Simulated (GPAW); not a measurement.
# BN in line between two Sc chains: one junction, four ways to compute it

The conductance of BN in line between two Sc chains at zero bias, for electrons of each energy, on one geometry (GPAW), by PBE and DZP basis; PBE and SZP basis; PBE and SZ basis; revPBE and DZP basis. SZ, SZP and DZP are atomic-orbital bases of growing size. The atoms stand where they were built, without relaxation. Both spins are treated alike.

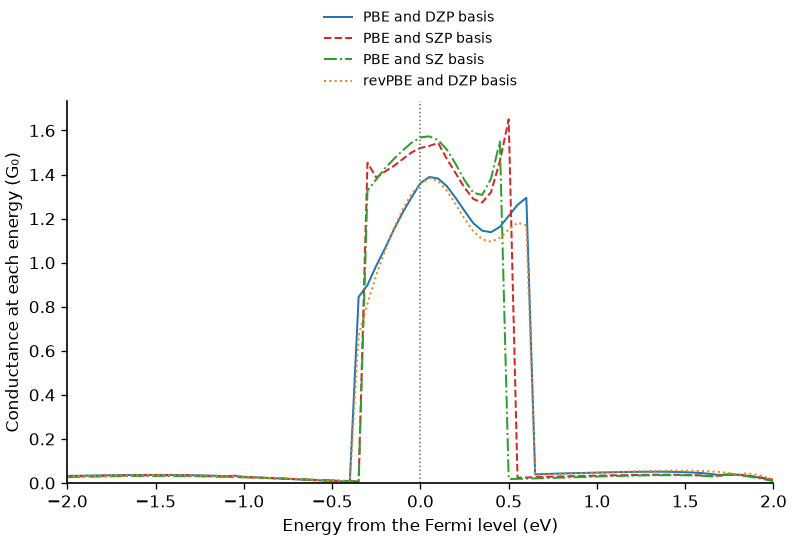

| run | conductance at the Fermi level (G₀ = 2e²/h) |
| --- | --- |
| PBE and DZP basis | 1.36 |
| PBE and SZP basis | 1.52 |
| PBE and SZ basis | 1.57 |
| revPBE and DZP basis | 1.36 |

At the Fermi level the conductances lie within 16 % of each other. The largest difference from the first one anywhere in the window is 1.3 G₀. Peaks and dips narrower than the step between energies can be missed or misdrawn.

Wall times in the study that this comes from, which may hold more runs than are used here (GPAW, transmission, Sc12BN, 14 atoms, k-mesh 1×1×2, transverse mesh 1×1), all on 1 thread of Arm Neoverse V1, shared host:

| level | basis | wall time |
| --- | --- | --- |
| PBE, LCAO | dzp | 6 min |
| PBE, LCAO | szp(dzp) | 4.6 min |
| PBE, LCAO | sz(dzp) | 3.6 min |
| revPBE, LCAO | dzp | 6 min |
